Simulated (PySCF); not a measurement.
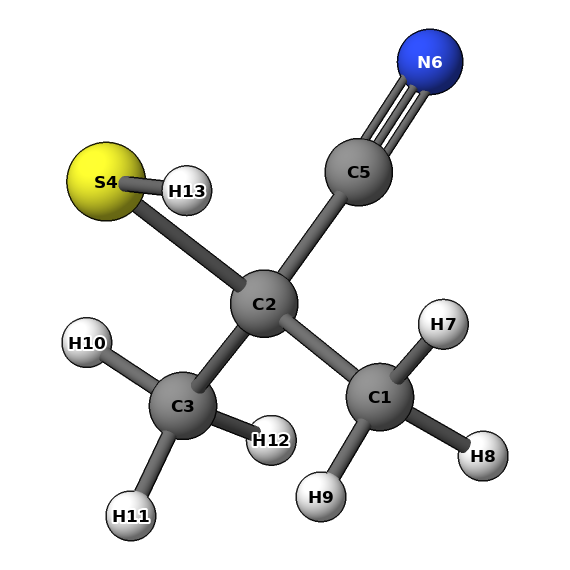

The questions are on isotropic NMR shieldings of the H atoms. Geometry: a frame of a GFN2-xTB molecular-dynamics simulation, not a minimum. Method: GIAO PBE0/pcSseg-1 NMR shielding, non-relativistic, gas phase (PySCF 2.14.0).

Question: Which H atom is the most shielded (lowest chemical shift)?

Answer: H11 (31.16 ppm).

Question: Which H atom is the least shielded (highest chemical shift)?

Answer: H13 (28.15 ppm).

Question: How wide is the range of H shifts?

Answer: 3.01 ppm.

List the isotropic NMR shieldings of the H atoms.

```tsv
atom	σ (ppm)
H7	30.78
H8	28.62
H9	31.12
H10	30.68
H11	31.16
H12	30.61
H13	28.15
```

Timing: the PBE0/pcSseg-1 NMR shielding run behind this (13 atoms in its input) needed 6.1 s on one thread of AMD EPYC 9R45, with a peak memory of 0.78 GiB. The host was shared, so the time is rough.
